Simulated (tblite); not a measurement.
**CH3FOSi (SMILES O=C[SiH2]F) at IPEA1-xTB**

Aim: the vertical singlet–triplet gap of CH3FOSi at IPEA1-xTB, from 2 runs. The job is set up through a Python script.

The results are computed with tblite 0.8.0.

30 further runs of the same task are left out: 30 set aside as unsound or not needed.

**1. The structure to begin with**

CH3FOSi: 7 atoms, total charge 0, spin state singlet. SMILES: `O=C[SiH2]F`. The coordinates come from a GFN2-xTB relaxation. This is one conformer, not always the lowest.

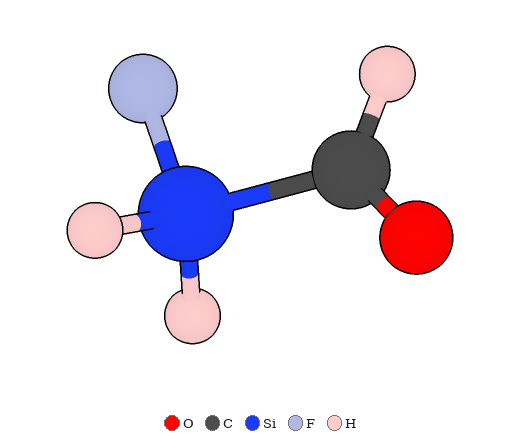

Viewed from a chosen angle; oxygen red, carbon dark grey, silicon blue, fluorine light blue, hydrogen pink.

**2. Energy and forces at IPEA1-xTB**

input.xyz reads:

```xyz
7
start geometry
O      0.598050    -1.848110     0.813710
C      0.182340    -1.119540    -0.050300
Si    -0.090980     0.768670     0.145740
F     -0.611650     1.221070    -1.310700
H     -0.068220    -1.551510    -1.045970
H     -1.168040     1.058750     1.074230
H      1.158500     1.470690     0.373290
```

calc.py reads:

```python
import json
import numpy as np
from tblite.interface import Calculator
from tblite.interface import symbols_to_numbers

symbols = list(map(str, np.loadtxt("input.xyz", skiprows=2, usecols=0, dtype=str, ndmin=1)))
numbers = np.array(symbols_to_numbers(symbols))
positions = np.loadtxt("input.xyz", skiprows=2, usecols=(1, 2, 3), ndmin=2) / 0.529177210903

xtb = Calculator("IPEA1-xTB", numbers, positions, charge=0, uhf=0)
xtb.set("accuracy", 0.1)
xtb.add("spin-polarization", 1.0)
wfn = xtb.singlepoint()

print(f"total energy: {wfn.get('energy') * 627.5095:.8f} kcal/mol")
eps = np.atleast_2d(wfn.get("orbital-energies")) * 27.211386
occ = np.atleast_2d(wfn.get("orbital-occupations"))
filled = occ.sum(axis=0) if eps.shape[0] == 1 else occ[0]
homo = np.nonzero(filled > 0.5)[0].max()
print("  MO   occupation   energy/eV")
for i in range(max(0, homo - 4), min(eps.shape[1], homo + 5)):
    print(f"{i + 1:4d} {filled[i]:10.4f} {eps[0, i]:12.4f}")
mu = wfn.get("dipole") * 2.541746
print(f"dipole: {np.linalg.norm(mu):.4f} D, components " + " ".join(f"{c:.4f}" for c in mu))
q = wfn.get("charges")
g = wfn.get("gradient")
print("atom     charge      dE/dx        dE/dy        dE/dz   (Eh/bohr)")
for i, s in enumerate(symbols):
    print(f"{s:<2}{i + 1:<3} {q[i]:9.4f} {g[i, 0]:12.7f} {g[i, 1]:12.7f} {g[i, 2]:12.7f}")
print(f"gradient norm {np.linalg.norm(g):.6f} Eh/bohr")
out = {k: np.asarray(wfn.get(k)).tolist() for k in ("energy", "gradient", "charges", "dipole", "orbital-energies", "orbital-occupations")}
out.update(symbols=symbols, positions=(positions * 0.529177210903).tolist())
json.dump(out, open("results.json", "w"))
```

Launch:

```
$ python calc.py
```

Output:

```text
------------------------------------------------------------
  cycle        total energy    energy error   density error
------------------------------------------------------------
      1     -15.90832970245  -1.6023921E+01   3.2713872E-01
      2     -16.00470734531  -9.6377643E-02   2.4145405E-01
      3     -16.07357908787  -6.8871743E-02   1.4365510E-01
      4     -16.14595054274  -7.2371455E-02   3.4975207E-02
      5     -16.15215221270  -6.2016700E-03   4.0764704E-03
      6     -16.15221497998  -6.2767276E-05   1.7179837E-03
      7     -16.15223531846  -2.0338481E-05   3.7512775E-04
      8     -16.15223577580  -4.5734214E-07   6.1238224E-05
      9     -16.15223577023   5.5703637E-09   5.5653598E-05
     10     -16.15223578890  -1.8665421E-08   5.0006870E-06
     11     -16.15223578902  -1.2730439E-10   2.1118013E-06
     12     -16.15223578906  -3.4297898E-11   1.5865836E-07
------------------------------------------------------------

 total:                                   0.013 sec
total energy: -10135.68140387 kcal/mol
  MO   occupation   energy/eV
   8     1.0000     -16.1444
   9     1.0000     -15.5843
  10     1.0000     -14.8731
  11     1.0000     -13.4322
  12     1.0000     -10.9098
  13     0.0000      -8.1678
  14     0.0000      -6.2620
  15     0.0000      -5.6533
  16     0.0000      -5.0130
dipole: 1.3001 D, components -0.3817 1.1707 -0.4170
atom     charge      dE/dx        dE/dy        dE/dz   (Eh/bohr)
O 1     -0.2659   -0.0064160    0.0113938   -0.0132181
C 2      0.1179    0.0060452   -0.0148924    0.0102854
Si3      0.3077    0.0038951   -0.0104698    0.0064507
F 4     -0.1584   -0.0040811    0.0022572   -0.0121047
H 5      0.0446    0.0001250    0.0041469    0.0025946
H 6     -0.0230   -0.0123101    0.0015210    0.0067734
H 7     -0.0229    0.0127418    0.0060433   -0.0007813
gradient norm 0.038310 Eh/bohr
```

Run time: 0.27 s. Hardware: 1 thread of Intel Xeon at 2.70GHz, shared host.

**3. The triplet at the same level**

molecule.xyz reads:

```xyz
7
start geometry
O      0.598050    -1.848110     0.813710
C      0.182340    -1.119540    -0.050300
Si    -0.090980     0.768670     0.145740
F     -0.611650     1.221070    -1.310700
H     -0.068220    -1.551510    -1.045970
H     -1.168040     1.058750     1.074230
H      1.158500     1.470690     0.373290
```

calc.py reads:

```python
import json
import numpy as np
from tblite.interface import Calculator
from tblite.interface import symbols_to_numbers

symbols = list(map(str, np.loadtxt("molecule.xyz", skiprows=2, usecols=0, dtype=str, ndmin=1)))
numbers = np.array(symbols_to_numbers(symbols))
positions = np.loadtxt("molecule.xyz", skiprows=2, usecols=(1, 2, 3), ndmin=2) / 0.529177210903

tb = Calculator("IPEA1-xTB", numbers, positions, charge=0, uhf=2)
tb.set("accuracy", 0.1)
tb.add("spin-polarization", 1.0)
result = tb.singlepoint()

print(f"Total energy: {result.get('energy') * 2625.4996:.8f} kJ/mol")
eps = np.atleast_2d(result.get("orbital-energies")) * 27.211386
occ = np.atleast_2d(result.get("orbital-occupations"))
filled = occ.sum(axis=0) if eps.shape[0] == 1 else occ[0]
homo = np.nonzero(filled > 0.5)[0].max()
print("  MO   occupation   energy/eV")
for i in range(max(0, homo - 4), min(eps.shape[1], homo + 5)):
    print(f"{i + 1:4d} {filled[i]:10.4f} {eps[0, i]:12.4f}")
mu = result.get("dipole") * 2.541746
print(f"Dipole moment: {np.linalg.norm(mu):.4f} D, components " + " ".join(f"{c:.4f}" for c in mu))
q = result.get("charges")
g = result.get("gradient")
print("atom     charge      dE/dx        dE/dy        dE/dz   (Eh/bohr)")
for i, s in enumerate(symbols):
    print(f"{s:<2}{i + 1:<3} {q[i]:9.4f} {g[i, 0]:12.7f} {g[i, 1]:12.7f} {g[i, 2]:12.7f}")
print(f"gradient norm {np.linalg.norm(g):.6f} Eh/bohr")
out = {k: np.asarray(result.get(k)).tolist() for k in ("energy", "gradient", "charges", "dipole", "orbital-energies", "orbital-occupations")}
out.update(symbols=symbols, positions=(positions * 0.529177210903).tolist())
json.dump(out, open("results.json", "w"))
```

Launch:

```
$ python calc.py
```

Output:

```text
------------------------------------------------------------
  cycle        total energy    energy error   density error
------------------------------------------------------------
      1     -15.88484708476  -1.6000438E+01   3.8734063E-01
      2     -15.97887159965  -9.4024515E-02   2.6651929E-01
      3     -15.97799934359   8.7225606E-04   1.5688980E-01
      4     -16.04805454985  -7.0055206E-02   4.5448294E-02
      5     -16.05935666040  -1.1302111E-02   8.4092440E-03
      6     -16.05949975616  -1.4309576E-04   4.0272000E-03
      7     -16.05957624251  -7.6486347E-05   1.2558308E-03
      8     -16.05958212676  -5.8842487E-06   3.0807761E-04
      9     -16.05958237069  -2.4393009E-07   7.2353997E-05
     10     -16.05958238132  -1.0628913E-08   2.9818807E-05
     11     -16.05958238492  -3.5997907E-09   9.1679491E-06
     12     -16.05958238507  -1.4978951E-10   6.2733837E-06
     13     -16.05958238531  -2.4336799E-10   6.5910190E-07
------------------------------------------------------------

 total:                                   0.008 sec
Total energy: -42164.42712880 kJ/mol
  MO   occupation   energy/eV
   9     1.0000     -15.4185
  10     1.0000     -14.8684
  11     1.0000     -13.1847
  12     1.0000     -11.1793
  13     1.0000      -8.0916
  14     0.0000      -6.2632
  15     0.0000      -5.4588
  16     0.0000      -4.6972
  17     0.0000      -3.4343
Dipole moment: 0.9607 D, components -0.3270 0.7916 -0.4352
atom     charge      dE/dx        dE/dy        dE/dz   (Eh/bohr)
O 1     -0.2406   -0.0297626    0.0497918   -0.0641250
C 2      0.0547    0.0306580   -0.0603160    0.0619052
Si3      0.3009    0.0019877    0.0146421    0.0145599
F 4     -0.1720   -0.0040850    0.0023903   -0.0128107
H 5      0.1179    0.0005621   -0.0123705   -0.0050702
H 6     -0.0305   -0.0108385    0.0008022    0.0061363
H 7     -0.0304    0.0114783    0.0050603   -0.0005956
gradient norm 0.130371 Eh/bohr
```

Wall time 0.2 s (1 thread of Intel Xeon at 2.70GHz, shared host).

**4. Summary of results**

Level: IPEA1-xTB.

| quantity | value |
| --- | --- |
| singlet: total energy | -16.15224 Eh |
| singlet: dipole moment | 1.30 D |
| singlet: HOMO energy | -10.91 eV |
| singlet: LUMO energy | -8.17 eV |
| singlet: HOMO–LUMO gap | 2.74 eV |
| singlet: largest force on an atom | 0.981 eV/Å |
| triplet: total energy | -16.05958 Eh |
| triplet: dipole moment | 0.96 D |
| triplet: HOMO energy (as the program lists it) | -8.09 eV |
| triplet: LUMO energy (as the program lists it) | -6.26 eV |
| triplet: largest force on an atom | 4.716 eV/Å |
| vertical energy of the triplet above the singlet | 2.521 eV |

At this shape the triplet lies 2.52 eV (243 kJ/mol) above the singlet. The largest force (singlet) is 0.98 eV/Å: the shape isn't a stationary point for this species at this level. Mulliken charges (singlet) run from -0.27 on O1 to +0.31 on Si3. Mulliken charges (triplet) run from -0.24 on O1 to +0.30 on Si3.
